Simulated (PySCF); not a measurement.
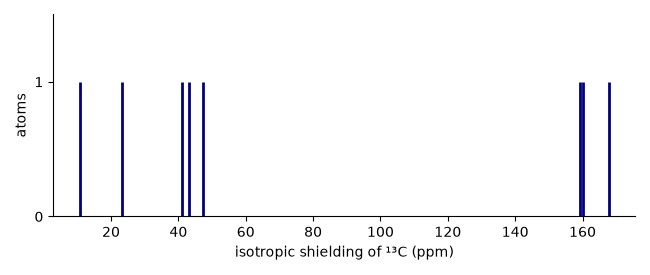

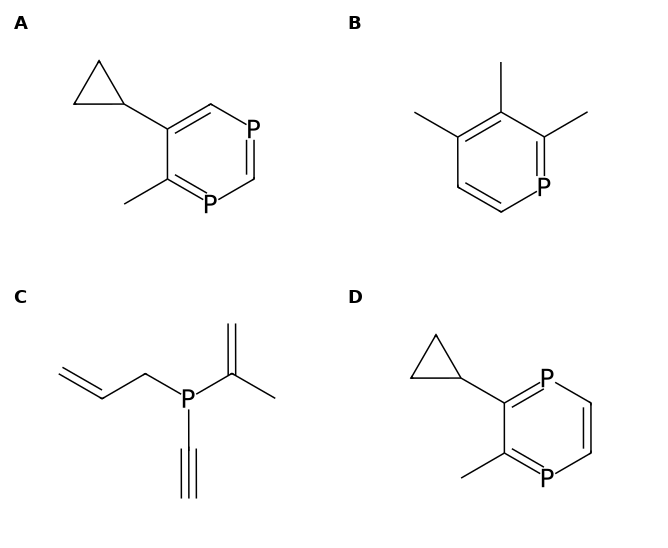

The sticks are computed shieldings of one of the molecules, for one fixed geometry (GFN2-xTB) with near-equal lines merged to their mean. Low shielding means a high chemical shift. Method: GIAO PBE0/pcSseg-1 NMR shielding, non-relativistic, gas phase (PySCF 2.14.0).

**Match the spectrum to a structure.**

B, `Cc1ccpc(C)c1C`. Its 8 C atoms give lines at 10.7, 23.4, 41.0, 43.0, 47.4, 159.1, 160.2, 167.8 ppm.

The geometry is semi-empirical. Around P such bond lengths and angles can be off by a tenth of an ångström or more and by several degrees, and values that hang on the shape move with them.

Cost: 4 timed runs behind this (PBE0/pcSseg-1 NMR shielding; inputs of 20 atoms) took 2 to 2.3 min of wall time each, on one thread (processor not recorded).
